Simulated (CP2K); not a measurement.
# PM6 run of CH2GaNO (GaH2(NCO))

Aim: the vertical singlet–triplet gap of CH2GaNO (GaH2(NCO)) at PM6, from 2 runs. 

The calculation is run with CP2K 2026.2.

2 further runs of the same task are left out: 2 set aside as unsound or not needed.

## Step 1: The system as given

CH2GaNO has 6 atoms, charge 0, and is taken as a singlet. SMILES: `[H][Ga]([H])[N]=C=O`. Geometry: a GFN2-xTB relaxation, a rough one for these elements and not checked as a minimum.

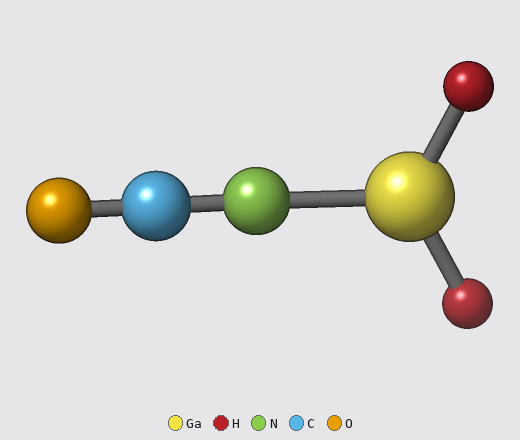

The structure, seen from a chosen angle (gallium yellow, hydrogen red, nitrogen green, carbon blue, oxygen amber).

## Step 2: Energy and gradient at PM6

qs.inp reads:

```
&GLOBAL
    PROJECT qs
    RUN_TYPE ENERGY_FORCE
    PRINT_LEVEL MEDIUM
&END GLOBAL

&FORCE_EVAL
    METHOD QUICKSTEP
    &DFT
        ! Quickstep
        &QS
            METHOD PM6
            EPS_DEFAULT 1.0E-10
            &SE
                &COULOMB
                    CUTOFF [angstrom] 50
                    RC_RANGE [angstrom] 0
                &END COULOMB
                &EXCHANGE
                    CUTOFF [angstrom] 50
                    RC_RANGE [angstrom] 0
                &END EXCHANGE
            &END SE
        &END QS
        ! cluster boundary conditions
        &POISSON
            PERIODIC NONE
            POISSON_SOLVER ANALYTIC
        &END POISSON
        &SCF
            SCF_GUESS ATOMIC
            EPS_SCF 1.0E-06
            MAX_SCF 100
            ADDED_MOS 4
            &DIAGONALIZATION
                ALGORITHM STANDARD
            &END DIAGONALIZATION
            &MIXING
                METHOD DIRECT_P_MIXING
                ALPHA 0.4
            &END MIXING
        &END SCF
        ! extra output
        &PRINT
            &MOMENTS
                PERIODIC F
                REFERENCE COM
                MAX_MOMENT 1
            &END MOMENTS
            &MO ON
                ENERGIES T
                OCCUPATION_NUMBERS T
                NDIGITS 6
                &EACH
                    QS_SCF 0
                &END EACH
                ADD_LAST NUMERIC
            &END MO
            &HIRSHFELD OFF
            &END HIRSHFELD
        &END PRINT
    &END DFT
    &SUBSYS
        &CELL
            ABC 13.6 14.9 10.1
            PERIODIC NONE
        &END CELL
        &COORD
            Ga     0.634050     1.100680    -0.000710
            H      2.176110     1.007170     0.048140
            H     -0.210390     2.394530    -0.031980
            N     -0.282780    -0.472230    -0.021410
            C     -0.872970    -1.513430    -0.004830
            O     -1.444020    -2.516730     0.010780
        &END COORD
        &TOPOLOGY
            &CENTER_COORDINATES
            &END CENTER_COORDINATES
        &END TOPOLOGY
    &END SUBSYS
    ! extra output
    &PRINT
        &FORCES ON
        &END FORCES
    &END PRINT
&END FORCE_EVAL
```

Launch:

```
OMP_NUM_THREADS=1 cp2k.psmp -i qs.inp > qs.out 2>&1
```

Log:

```text
CP2K| version string:                                       CP2K version 2026.2
[...]
 GLOBAL| Method name                                                        CP2K
[...]
 GLOBAL| Run type                                                   ENERGY_FORCE
[...]
                             - Atoms:                                          6
[...]
                             - Spherical basis functions:                     18
[...]
 Number of electrons:                                                         20
[...]
     1 P_Mix/Diag. 0.40E+00    0.0     0.76286222       -20.0179613364 -2.00E+01
[...]
    16 DIIS/Diag.  0.15E-06    0.0     0.00000023       -24.9842268594 -7.01E-12
  *** SCF run converged in    16 steps ***
  Core-core repulsion energy [eV]:                            955.59365658074955
  Core Hamiltonian energy [eV]:                             -1104.00573691194631
  Two-electron integral energy [eV]:                        -1062.88661420066956
  Electronic energy [eV]:                                   -1635.44904401228109
  Total energy [eV]:                                         -679.85538743153154
  Atomic reference energy [eV]:                               679.20885850962236
  Heat of formation [kcal/mol]:                               -14.90931230965451
[...]
 SE_DIPOLE| Moment [Debye]         -1.82407334      -3.13489412      -0.02739714
 SE_DIPOLE| Derivative [a.u.]       0.00000000       0.00000000       0.00000000
 ENERGY| Total FORCE_EVAL ( QS ) energy [hartree]            -24.984226859441108
 FORCES| Atomic forces [hartree/bohr]
 FORCES|   Atom     x               y               z               |f|
 FORCES|      1  1.28753809E-02  2.19666458E-02  5.85173729E-04   2.54686354E-02
 FORCES|      2 -2.24884015E-02 -4.98445132E-03 -7.86184763E-04   2.30475822E-02
 FORCES|      3  6.77854247E-03 -2.19318172E-02  1.94227131E-04   2.29562839E-02
 FORCES|      4  1.07778169E-02  1.94970301E-02 -5.17953260E-04   2.22837114E-02
 FORCES|      5  1.95298644E-02  3.33780689E-02  1.08866862E-04   3.86719917E-02
 FORCES|      6 -2.74732032E-02 -4.79254763E-02  4.15870302E-04   5.52431092E-02
 FORCES| Sum     5.27355937E-16  2.63677968E-16  0.00000000E+00
 FORCES| Total atomic force                                       5.89601861E-16
[...]
```

Run time: 0.22 s. Hardware: 1 thread of Arm Neoverse V2, shared host.

## Step 3: The triplet, same level

gas.inp reads:

```
&GLOBAL
   PROJECT_NAME gas
   RUN_TYPE ENERGY_FORCE
   PRINT_LEVEL MEDIUM
&END GLOBAL
&FORCE_EVAL
   METHOD QS
   &DFT
      MULTIPLICITY 3
      SPIN_POLARIZED T
      &QS
         METHOD PM6
         EPS_DEFAULT 1.0E-10
         &SE
            &COULOMB
               CUTOFF [angstrom] 50
               RC_RANGE [angstrom] 0
            &END COULOMB
            &EXCHANGE
               CUTOFF [angstrom] 50
               RC_RANGE [angstrom] 0
            &END EXCHANGE
         &END SE
      &END QS
      &POISSON
         PERIODIC NONE
         POISSON_SOLVER ANALYTIC
      &END POISSON
      &SCF
         SCF_GUESS ATOMIC
         EPS_SCF 1.0E-06
         MAX_SCF 150
         ADDED_MOS 8
         &DIAGONALIZATION
            ALGORITHM STANDARD
         &END DIAGONALIZATION
         &MIXING
            METHOD DIRECT_P_MIXING
            ALPHA 0.4
         &END MIXING
      &END SCF
      &PRINT
         &MOMENTS
            PERIODIC F
            REFERENCE COM
            MAX_MOMENT 1
         &END MOMENTS
         &MO ON
            ENERGIES T
            OCCUPATION_NUMBERS T
            NDIGITS 6
            &EACH
               QS_SCF 0
            &END EACH
            ADD_LAST NUMERIC
         &END MO
         &HIRSHFELD OFF
         &END HIRSHFELD
      &END PRINT
   &END DFT
   &SUBSYS
      &CELL
         ABC 13.6 14.9 10.1
         PERIODIC NONE
      &END CELL
      &COORD
         Ga     0.634050     1.100680    -0.000710
         H      2.176110     1.007170     0.048140
         H     -0.210390     2.394530    -0.031980
         N     -0.282780    -0.472230    -0.021410
         C     -0.872970    -1.513430    -0.004830
         O     -1.444020    -2.516730     0.010780
      &END COORD
      &TOPOLOGY
         &CENTER_COORDINATES
         &END CENTER_COORDINATES
      &END TOPOLOGY
   &END SUBSYS
   &PRINT
      &FORCES ON
      &END FORCES
   &END PRINT
&END FORCE_EVAL
```

Launch:

```
OMP_NUM_THREADS=1 cp2k.psmp -i gas.inp > gas.out 2>&1
```

Log:

```text
CP2K| version string:                                       CP2K version 2026.2
[...]
 GLOBAL| Method name                                                        CP2K
[...]
 GLOBAL| Run type                                                   ENERGY_FORCE
[...]
 *** WARNING in qs_environment.F:2210 :: More added MOs requested than     ***
 *** available. The full set of unoccupied MOs will be used. Use           ***
 *** 'ADDED_MOS -1' to always use all available MOs and to get rid of this ***
[...]
                             - Atoms:                                          6
[...]
                             - Spherical basis functions:                     18
[...]
 Number of electrons:                                                         11
[...]
     1 P_Mix/Diag. 0.40E+00    0.0     0.42877766       -20.0179613364 -2.00E+01
[...]
    46 DIIS/Diag.  0.29E-06    0.0     0.00000082       -24.8580267298  4.60E-12
  *** SCF run converged in    46 steps ***
  Core-core repulsion energy [eV]:                            955.59365658074955
  Core Hamiltonian energy [eV]:                             -1086.97790703764554
  Two-electron integral energy [eV]:                        -1090.07411360783817
  Electronic energy [eV]:                                   -1632.01496384156462
  Total energy [eV]:                                         -676.42130726081507
  Atomic reference energy [eV]:                               679.20885850962236
  Heat of formation [kcal/mol]:                                64.28246400007882
[...]
 SE_DIPOLE| Moment [Debye]         -0.19800637      -0.23407143      -0.06628432
 SE_DIPOLE| Derivative [a.u.]       0.00000000       0.00000000       0.00000000
 ENERGY| Total FORCE_EVAL ( QS ) energy [hartree]            -24.858026729790360
 FORCES| Atomic forces [hartree/bohr]
 FORCES|   Atom     x               y               z               |f|
 FORCES|      1  1.70402758E-02  2.88147440E-02  1.42240757E-03   3.35064728E-02
 FORCES|      2 -1.89271073E-02  2.77277729E-03 -9.42431876E-04   1.91523330E-02
 FORCES|      3  1.17492950E-02 -1.51070896E-02  8.11510239E-05   1.91383562E-02
 FORCES|      4  7.11209545E-02  1.23767894E-01 -1.06379589E-03   1.42750879E-01
 FORCES|      5 -5.52889720E-02 -9.17973416E-02 -2.17285127E-03   1.07183691E-01
 FORCES|      6 -2.56944461E-02 -4.84509843E-02  2.67552044E-03   5.49077486E-02
 FORCES| Sum     6.93889390E-17  2.77555756E-16 -7.80625564E-18
 FORCES| Total atomic force                                       2.86204403E-16
[...]
```

Wall time 0.28 s (1 thread of Arm Neoverse V2, shared host).

## Step 4: Outcome

Level: PM6.

| quantity | value |
| --- | --- |
| singlet: total energy | -24.98423 Eh |
| singlet: dipole moment | 3.63 D |
| singlet: HOMO energy | -10.50 eV |
| singlet: LUMO energy | -1.01 eV |
| singlet: HOMO–LUMO gap | 9.49 eV |
| singlet: heat of formation at this unrelaxed shape | -14.9 kcal/mol |
| singlet: largest force on an atom | 2.841 eV/Å |
| triplet: total energy | -24.85803 Eh |
| triplet: dipole moment | 0.31 D |
| triplet: HOMO energy (highest over α and β) | -7.07 eV |
| triplet: LUMO energy (lowest over α and β) | -2.98 eV |
| triplet: heat of formation at this unrelaxed shape | 64.3 kcal/mol |
| triplet: largest force on an atom | 7.341 eV/Å |
| vertical energy of the triplet above the singlet | 3.434 eV |

At this shape the triplet lies 3.43 eV (331 kJ/mol) above the singlet. The largest force (singlet) is 2.84 eV/Å: the shape isn't a stationary point for this species at this level.
